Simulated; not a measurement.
## Nudged elastic band, with input and output: CH$_{5}$FSSi

- system: CH$_{5}$FSSi
- method: RKS PBE/6-31G*

It belongs to a series of runs on one base structure; here: band between the two ends. Figures and captions count atoms from 1; the log counts them from 0 in places.

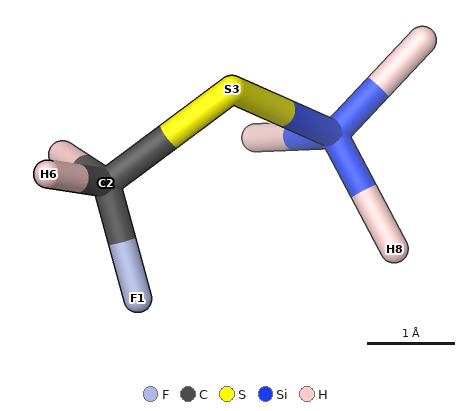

**Figure 1.** The starting structure (stick view, seen at a tilt; atoms are numbered from 1 in the order of the input). Bond lengths as drawn: C–F 1.39 Å, C–H 1.10 Å, C–S 1.84 Å, H–Si 1.50 Å and S–Si 2.16 Å.

### The input
```yaml
crystal:
  periodic: [false, false, false]
  atoms:
    - { symbol: F, position_ang: [-1.674809, 0.928059, 0.194937] }
    - { symbol: C, position_ang: [-0.404164, 1.38324, 0.513105] }
    - { symbol: S, position_ang: [0.65491, 0.053037, 1.213649] }
    - { symbol: Si, position_ang: [0.489101, -1.34833, -0.426181] }
    - { symbol: H, position_ang: [0.058388, 1.791656, -0.401569] }
    - { symbol: H, position_ang: [-0.478302, 2.162608, 1.29067] }
    - { symbol: H, position_ang: [1.621318, -2.312702, -0.253073] }
    - { symbol: H, position_ang: [-0.804519, -2.100955, -0.426806] }
    - { symbol: H, position_ang: [0.626576, -0.602913, -1.721833] }
basis:
  gaussian: { orbitals: "6-31G*" }
hamiltonian:
  xc: pbe
neb:
  order_check: false
  images: 7
  f_tol: 0.03
  max_iterations: 60
  final_atoms:
    - { symbol: F, position_ang: [-0.78157825, 1.64137985, -0.67759342] }
    - { symbol: C, position_ang: [-0.21418546, 1.40734722, 0.56631013] }
    - { symbol: S, position_ang: [-0.60015176, -0.27383111, 1.20140698] }
    - { symbol: Si, position_ang: [0.20890016, -1.41159829, -0.45204159] }
    - { symbol: H, position_ang: [0.87854829, 1.53555285, 0.48007775] }
    - { symbol: H, position_ang: [-0.6310183, 2.11958724, 1.2987528] }
    - { symbol: H, position_ang: [1.52075965, -0.80742534, -0.86105906] }
    - { symbol: H, position_ang: [0.40889281, -2.80171692, 0.06638715] }
    - { symbol: H, position_ang: [-0.70166814, -1.45559551, -1.63934174] }
  initial_path:
    images:
      - { positions_ang: [[-1.674809, 0.928059, 0.194937], [-0.404164, 1.38324, 0.513105], [0.65491, 0.053037, 1.213649], [0.489101, -1.34833, -0.426181], [0.058388, 1.791656, -0.401569], [-0.478302, 2.162608, 1.29067], [1.621318, -2.312702, -0.253073], [-0.804519, -2.100955, -0.426806], [0.626576, -0.602913, -1.721833]] }
      - { positions_ang: [[-1.57757829, 0.81209573, 0.47476199], [-0.43500266, 1.36230175, 0.5401618], [0.75803133, 0.17548034, 1.02557051], [0.53429557, -1.3233829, -0.46918542], [-0.20384662, 1.71388532, -0.39361676], [-0.47065161, 2.18839642, 1.25663884], [1.3563932, -2.33211963, -0.11379107], [-0.76609101, -1.83912786, -0.64751457], [0.89294909, -0.80382916, -1.69012633]] }
      - { positions_ang: [[-1.48034759, 0.69613245, 0.75458698], [-0.46584133, 1.3413635, 0.56721861], [0.86115265, 0.29792368, 0.83749201], [0.57949015, -1.29843581, -0.51218984], [-0.46608123, 1.63611464, -0.38566452], [-0.46300121, 2.21418484, 1.22260767], [1.09146841, -2.35153725, 0.02549087], [-0.72766302, -1.57730072, -0.86822314], [1.15932218, -1.00474532, -1.65841965]] }
      - { positions_ang: [[-1.38311688, 0.58016918, 1.03441197], [-0.49667999, 1.32042524, 0.59427541], [0.96427398, 0.42036702, 0.64941352], [0.62468472, -1.27348871, -0.55519426], [-0.72831585, 1.55834397, -0.37771227], [-0.45535082, 2.23997326, 1.18857651], [0.82654361, -2.37095488, 0.1647728], [-0.68923503, -1.31547359, -1.08893171], [1.42569526, -1.20566149, -1.62671298]] }
      - { positions_ang: [[-1.28588617, 0.46420591, 1.31423696], [-0.52751866, 1.29948699, 0.62133221], [1.0673953, 0.54281036, 0.46133502], [0.6698793, -1.24854162, -0.59819867], [-0.99055047, 1.48057329, -0.36976003], [-0.44770043, 2.26576168, 1.15454535], [0.56161882, -2.3903725, 0.30405474], [-0.65080704, -1.05364645, -1.30964028], [1.69206835, -1.40657765, -1.5950063]] }
      - { positions_ang: [[-1.15980919, 0.75849939, 0.81627937], [-0.44918536, 1.32645205, 0.60757669], [0.65050854, 0.33864999, 0.64635301], [0.55463451, -1.28930579, -0.5616594], [-0.52327578, 1.49431818, -0.15730059], [-0.49352989, 2.22921807, 1.19059721], [0.80140403, -1.99463571, 0.01277629], [-0.38588208, -1.49066407, -0.96563342], [1.09363423, -1.41883211, -1.60609016]] }
      - { positions_ang: [[-1.03373221, 1.05279288, 0.31832177], [-0.37085206, 1.35341711, 0.59382117], [0.23362177, 0.13448962, 0.831371], [0.43938973, -1.33006995, -0.52512013], [-0.05600109, 1.50806307, 0.05515886], [-0.53935936, 2.19267446, 1.22664908], [1.04118924, -1.59889892, -0.27850216], [-0.12095711, -1.92768168, -0.62162656], [0.4952001, -1.43108658, -1.61717402]] }
      - { positions_ang: [[-0.90765523, 1.34708636, -0.17963583], [-0.29251876, 1.38038216, 0.58006565], [-0.18326499, -0.06967075, 1.01638899], [0.32414494, -1.37083412, -0.48858086], [0.4112736, 1.52180796, 0.2676183], [-0.58518883, 2.15613085, 1.26270094], [1.28097444, -1.20316213, -0.56978061], [0.14396785, -2.3646993, -0.2776197], [-0.10323402, -1.44334104, -1.62825788]] }
      - { positions_ang: [[-0.78157825, 1.64137985, -0.67759342], [-0.21418546, 1.40734722, 0.56631013], [-0.60015176, -0.27383111, 1.20140698], [0.20890016, -1.41159829, -0.45204159], [0.87854829, 1.53555285, 0.48007775], [-0.6310183, 2.11958724, 1.2987528], [1.52075965, -0.80742534, -0.86105906], [0.40889281, -2.80171692, 0.06638715], [-0.70166814, -1.45559551, -1.63934174]] }
```

Machine: 1 thread of Arm Neoverse V1, 24 GiB of memory available, shared host.

Launched with:
```bash
dft run input.yaml --threads 1 --pin off --max-ram 2048MiB --backend cpu --events-out ev --progress --plain --runs-dir out
```

### Log
```
Engine: dft, aarch64-unknown-linux-gnu
Functional definition: PBE
  parameter kappa = 0.804
  parameter beta = 0.06672455060314922
  exchange = pbe_x(kappa = kappa, mu = beta*pi^2/3)
  correlation = pbe_c(beta = beta)
935 factors; their error is unknown
mean field evaluation 1: about -22532.6681 eV, gradient 2.7e1 eV
mean field evaluation 2: about -22531.9438 eV, gradient 3.4e1 eV
mean field evaluation 4: about -22534.4481 eV, gradient 1.7e0 eV
mean field evaluation 8: about -22534.4567 eV, gradient 5.7e-2 eV
mean field evaluation 16: about -22534.3813 eV, gradient 3.2e-5 eV
mean field -22534.38128556 eV, -828.1232378922 hartree, gradient 3.2e-5 eV, S^2 0.000000; 0 other end points of the search recorded, 0 dependent functions left out
the calculation of the forces begins
reference -22534.38131707 eV, -828.1232390501 hartree; 25, 25 occupied and 53, 53 virtual orbitals, 935 factors
935 factors; their error is unknown
mean field evaluation 32: about -22534.3813 eV, gradient 1.4e-4 eV
mean field -22534.38130853 eV, -828.1232387363 hartree, gradient 3.4e-5 eV, S^2 0.000000; 0 other end points of the search recorded, 0 dependent functions left out
[... from here on the field's lines of each further geometry are left out, up to the last ...]
NEB iter   1: max|band force component| = 1.982e2 eV/Å  barrier→ = 93.7250 eV  barrier← = 93.7250 eV  Δτ_max = 0.2000 Å  (231 SCF iters)
NEB iter   2: max|band force component| = 5.654e1 eV/Å  barrier→ = 31.8739 eV  barrier← = 31.8739 eV  Δτ_max = 0.1982 Å  (211 SCF iters)
NEB iter   3: max|band force component| = 3.668e1 eV/Å  barrier→ = 13.2754 eV  barrier← = 13.2754 eV  Δτ_max = 0.1968 Å  (214 SCF iters)
NEB iter   4: max|band force component| = 1.697e1 eV/Å  barrier→ = 4.5949 eV  barrier← = 4.5950 eV  Δτ_max = 0.1980 Å  (220 SCF iters)
NEB iter   5: max|band force component| = 7.831e0 eV/Å  barrier→ = 1.3867 eV  barrier← = 1.3867 eV  Δτ_max = 0.1997 Å  (202 SCF iters)
NEB iter   6: max|band force component| = 3.260e0 eV/Å  barrier→ = 0.3836 eV  barrier← = 0.3836 eV  Δτ_max = 0.2000 Å  (200 SCF iters)
NEB iter   7: max|band force component| = 1.712e0 eV/Å  barrier→ = 0.2589 eV  barrier← = 0.2590 eV  Δτ_max = 0.2000 Å  (211 SCF iters)
NEB iter   8: max|band force component| = 1.128e0 eV/Å  barrier→ = 0.2084 eV  barrier← = 0.2084 eV  Δτ_max = 0.1999 Å  (208 SCF iters)
NEB iter   9: max|band force component| = 7.957e-1 eV/Å  barrier→ = 0.1733 eV  barrier← = 0.1733 eV  Δτ_max = 0.2000 Å  (201 SCF iters)
NEB iter  10: max|band force component| = 1.197e0 eV/Å  barrier→ = 0.1237 eV  barrier← = 0.1238 eV  Δτ_max = 0.2000 Å  (203 SCF iters)
NEB iter  11: max|band force component| = 1.350e0 eV/Å  barrier→ = 0.1325 eV  barrier← = 0.1325 eV  Δτ_max = 0.2000 Å  (207 SCF iters)
NEB iter  12: max|band force component| = 1.045e0 eV/Å  barrier→ = 0.1051 eV  barrier← = 0.1051 eV  Δτ_max = 0.1964 Å  (214 SCF iters)
NEB iter  13: max|band force component| = 5.894e-1 eV/Å  barrier→ = 0.0966 eV  barrier← = 0.0967 eV  Δτ_max = 0.1961 Å  (200 SCF iters)
NEB iter  14: max|band force component| = 2.774e-1 eV/Å  barrier→ = 0.0814 eV  barrier← = 0.0814 eV  CI = image 3  Δτ_max = 0.1047 Å  (203 SCF iters)
NEB iter  15: max|band force component| = 1.940e-1 eV/Å  barrier→ = 0.0786 eV  barrier← = 0.0786 eV  CI = image 3  Δτ_max = 0.0885 Å  (202 SCF iters)
NEB iter  16: max|band force component| = 1.634e-1 eV/Å  barrier→ = 0.0779 eV  barrier← = 0.0779 eV  CI = image 3  Δτ_max = 0.0428 Å  (203 SCF iters)
NEB iter  17: max|band force component| = 1.088e-1 eV/Å  barrier→ = 0.0756 eV  barrier← = 0.0756 eV  CI = image 3  Δτ_max = 0.0136 Å  (204 SCF iters)
NEB iter  18: max|band force component| = 5.113e-2 eV/Å  barrier→ = 0.0748 eV  barrier← = 0.0749 eV  CI = image 3  Δτ_max = 0.0110 Å  (195 SCF iters)
the calculation of the forces begins
reference -22534.37014342 eV, -828.1228284261 hartree; 25, 25 occupied and 53, 53 virtual orbitals, 935 factors
935 factors; their error is unknown
mean field evaluation 1184: about -22534.3065 eV, gradient 2.6e-3 eV
mean field -22534.30651577 eV, -828.1204901529 hartree, gradient 1.3e-5 eV, S^2 0.000000; 1 other end points of the search recorded, 0 dependent functions left out
the calculation of the forces begins
reference -22534.30654727 eV, -828.1204913105 hartree; 25, 25 occupied and 53, 53 virtual orbitals, 935 factors
NEB iter  19: max|band force component| = 2.004e-2 eV/Å  barrier→ = 0.0748 eV  barrier← = 0.0748 eV  CI = image 3  Δτ_max = 0.0000 Å  (382 SCF iters)
```

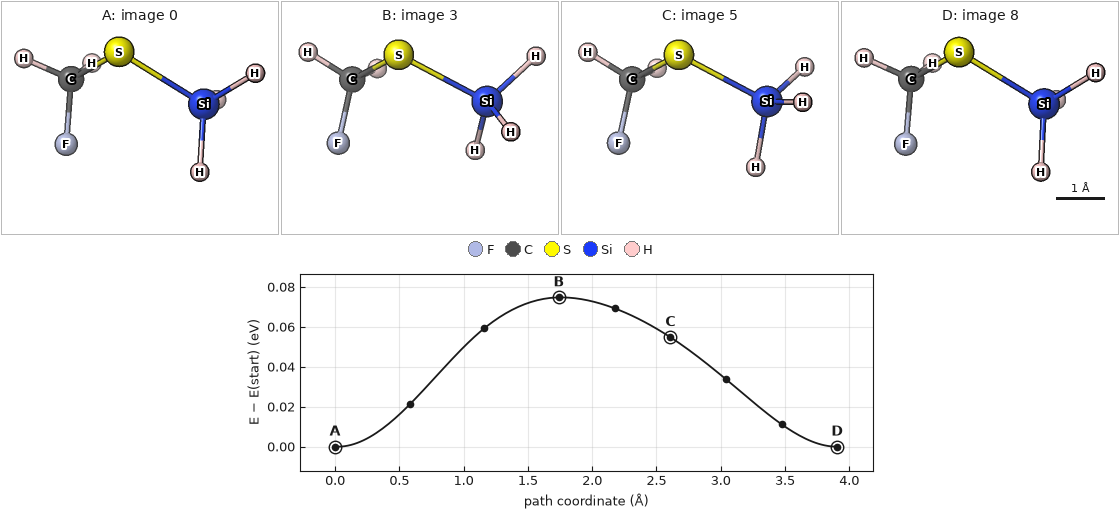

**Figure 2.** Images of the last band (counted from 0; ball-and-stick, seen at a tilt) above the energy along the path; the line is a cubic interpolation that uses the forces. The highest image is number 3, 0.075 eV above the start and 0.075 eV above the end (the climbing image); start and end have the same energy. The path is 3.91 Å long. The band converged in 19 iterations.

```
Total energy: -22534.30654727 eV, -828.1204913105 hartree
Atom 0 at    -1.509253     1.412932    -0.245380 Å, force    -0.009907     0.001238    -0.009613 eV/Å
Atom 1 at    -0.341988     1.425177     0.494569 Å, force     0.019812     0.019995     0.000991 eV/Å
Atom 2 at    -0.032045    -0.180132     1.337135 Å, force     0.000402    -0.007727     0.019115 eV/Å
Atom 3 at     0.407716    -1.423575    -0.385132 Å, force     0.001430     0.003255    -0.004898 eV/Å
Atom 4 at     0.498378     1.688158    -0.170125 Å, force    -0.008755    -0.003266    -0.002622 eV/Å
Atom 5 at    -0.428188     2.169720     1.305251 Å, force    -0.002985    -0.011339    -0.000292 eV/Å
Atom 6 at     1.876013    -1.708181    -0.510302 Å, force     0.001392    -0.001718    -0.000572 eV/Å
Atom 7 at    -0.320870    -2.721403    -0.228767 Å, force    -0.001657     0.000311     0.001490 eV/Å
Atom 8 at    -0.061262    -0.708996    -1.614351 Å, force     0.000268    -0.000750    -0.003598 eV/Å
Dipole moment:     0.240932     0.115000    -0.133620 e Å
this run last wrote the band of iteration 19 to [file]
```

### The last band as extended XYZ (Å, eV, eV/Å)
```
9
Properties=species:S:1:pos:R:3:forces:R:3 image=0 energy=-22534.38129
F    -1.6748    0.9281    0.1949   -0.0045   0.0016  -0.0014
C    -0.4042    1.3832    0.5131    0.0087  -0.0044   0.0084
S     0.6549    0.0530    1.2136   -0.0054   0.0080  -0.0048
Si    0.4891   -1.3483   -0.4262    0.0067  -0.0046  -0.0005
H     0.0584    1.7917   -0.4016   -0.0001  -0.0010   0.0009
H    -0.4783    2.1626    1.2907    0.0003   0.0021  -0.0020
H     1.6213   -2.3127   -0.2531   -0.0016   0.0006   0.0007
H    -0.8045   -2.1010   -0.4268   -0.0012  -0.0044  -0.0025
H     0.6266   -0.6029   -1.7218   -0.0028   0.0021   0.0012
9
Properties=species:S:1:pos:R:3:forces:R:3 image=1 energy=-22534.36015
F    -1.6516    1.0964    0.0524   -0.0065  -0.0198   0.0163
C    -0.3760    1.4008    0.4996   -0.0038   0.0000  -0.0015
S     0.4525   -0.0329    1.2961    0.0282   0.0069  -0.0038
Si    0.4536   -1.3831   -0.3996    0.0013   0.0029  -0.0013
H     0.2225    1.7518   -0.3578   -0.0166   0.0038  -0.0076
H    -0.4359    2.1844    1.2745   -0.0054  -0.0007  -0.0021
H     1.7366   -2.1555   -0.3644   -0.0090  -0.0213   0.0116
H    -0.6918   -2.3471   -0.3666   -0.0166   0.0239  -0.0084
H     0.3787   -0.5610   -1.6514    0.0284   0.0044  -0.0031
9
Properties=species:S:1:pos:R:3:forces:R:3 image=2 energy=-22534.32197
F    -1.5950    1.2696   -0.0947   -0.0080  -0.0132   0.0135
C    -0.3511    1.4192    0.4926   -0.0075   0.0035  -0.0071
S     0.2182   -0.1100    1.3386    0.0240   0.0018   0.0045
Si    0.4246   -1.4124   -0.3857    0.0029   0.0024  -0.0003
H     0.3724    1.7209   -0.2831   -0.0118   0.0031  -0.0075
H    -0.4075    2.1881    1.2825   -0.0031   0.0001  -0.0024
H     1.8196   -1.9578   -0.4521   -0.0023  -0.0211   0.0076
H    -0.5341   -2.5591   -0.2999   -0.0160   0.0142  -0.0079
H     0.1413   -0.6048   -1.6152    0.0218   0.0092  -0.0005
9
Properties=species:S:1:pos:R:3:forces:R:3 image=3 energy=-22534.30652
F    -1.5093    1.4129   -0.2454   -0.0099   0.0012  -0.0096
C    -0.3420    1.4252    0.4946    0.0198   0.0200   0.0010
S    -0.0320   -0.1801    1.3371    0.0004  -0.0077   0.0191
Si    0.4077   -1.4236   -0.3851    0.0014   0.0033  -0.0049
H     0.4984    1.6882   -0.1701   -0.0088  -0.0033  -0.0026
H    -0.4282    2.1697    1.3053   -0.0030  -0.0113  -0.0003
H     1.8760   -1.7082   -0.5103    0.0014  -0.0017  -0.0006
H    -0.3209   -2.7214   -0.2288   -0.0017   0.0003   0.0015
H    -0.0613   -0.7090   -1.6144    0.0003  -0.0008  -0.0036
9
Properties=species:S:1:pos:R:3:forces:R:3 image=4 energy=-22534.31201
F    -1.4157    1.5006   -0.3504    0.0082   0.0075  -0.0064
C    -0.3334    1.4264    0.5064    0.0023  -0.0063   0.0014
S    -0.1941   -0.2241    1.3099   -0.0083   0.0039   0.0018
Si    0.3890   -1.4231   -0.3976   -0.0039  -0.0075  -0.0093
H     0.5840    1.6687   -0.0568    0.0019   0.0022   0.0051
H    -0.4692    2.1448    1.3332    0.0009  -0.0001   0.0027
H     1.8798   -1.5103   -0.5564   -0.0007   0.0122  -0.0015
H    -0.1551   -2.7969   -0.1629    0.0078  -0.0052   0.0048
H    -0.1968   -0.8326   -1.6424   -0.0081  -0.0066   0.0016
9
Properties=species:S:1:pos:R:3:forces:R:3 image=5 energy=-22534.32646
F    -1.2742    1.5879   -0.4535    0.0170   0.0072  -0.0125
C    -0.3046    1.4306    0.5200    0.0062   0.0002   0.0093
S    -0.3368   -0.2498    1.2699   -0.0100  -0.0002  -0.0008
Si    0.3452   -1.4265   -0.4131   -0.0098  -0.0068  -0.0100
H     0.6835    1.6422    0.0760    0.0005  -0.0010   0.0077
H    -0.5017    2.1293    1.3512   -0.0015   0.0005   0.0044
H     1.8330   -1.3387   -0.6010   -0.0038   0.0196  -0.0041
H    -0.0311   -2.8381   -0.0905    0.0133  -0.0028   0.0072
H    -0.3249   -0.9831   -1.6761   -0.0118  -0.0167  -0.0013
9
Properties=species:S:1:pos:R:3:forces:R:3 image=6 energy=-22534.34753
F    -1.1354    1.6315   -0.5236    0.0156   0.0087  -0.0188
C    -0.2684    1.4302    0.5358    0.0141  -0.0042   0.0114
S    -0.4179   -0.2601    1.2465   -0.0088   0.0021  -0.0023
Si    0.2947   -1.4261   -0.4296   -0.0079   0.0006  -0.0029
H     0.7629    1.6140    0.1877    0.0037  -0.0052   0.0168
H    -0.5216    2.1240    1.3559   -0.0060  -0.0020   0.0004
H     1.7471   -1.1542   -0.7009   -0.0120   0.0219  -0.0083
H     0.1122   -2.8509   -0.0110    0.0170  -0.0012   0.0071
H    -0.4851   -1.1549   -1.6779   -0.0158  -0.0208  -0.0035
9
Properties=species:S:1:pos:R:3:forces:R:3 image=7 energy=-22534.37011
F    -0.9815    1.6350   -0.6022    0.0185   0.0021  -0.0088
C    -0.2635    1.4113    0.5615    0.0040  -0.0008   0.0017
S    -0.5150   -0.2870    1.2188   -0.0094  -0.0016  -0.0019
Si    0.2722   -1.4117   -0.4519   -0.0032   0.0004  -0.0012
H     0.8057    1.5849    0.3507    0.0081  -0.0039   0.0154
H    -0.6162    2.0992    1.3491   -0.0053  -0.0006  -0.0016
H     1.6629   -0.9434   -0.7725   -0.0131   0.0179  -0.0082
H     0.2945   -2.8341    0.0133    0.0139   0.0019   0.0044
H    -0.5704   -1.3005   -1.6838   -0.0134  -0.0154   0.0003
9
Properties=species:S:1:pos:R:3:forces:R:3 image=8 energy=-22534.38131
F    -0.7816    1.6414   -0.6776    0.0039  -0.0015   0.0073
C    -0.2142    1.4073    0.5663    0.0086  -0.0050  -0.0138
S    -0.6002   -0.2738    1.2014   -0.0014  -0.0030   0.0020
Si    0.2089   -1.4116   -0.4520    0.0004   0.0071  -0.0034
H     0.8785    1.5356    0.4801   -0.0092   0.0039   0.0009
H    -0.6310    2.1196    1.2988    0.0001  -0.0013   0.0012
H     1.5208   -0.8074   -0.8611    0.0001   0.0003   0.0019
H     0.4089   -2.8017    0.0664   -0.0007  -0.0015   0.0030
H    -0.7017   -1.4556   -1.6393   -0.0017   0.0010   0.0009
```

### Key numbers

```tsv
quantity	value
outcome	converged
highest image above the start	0.075 eV
highest image above the end	0.075 eV
wall time	5.7 min
peak memory	0.26 GiB
```

### Notes

Whether the highest image is a saddle point, and of what order, was not checked.
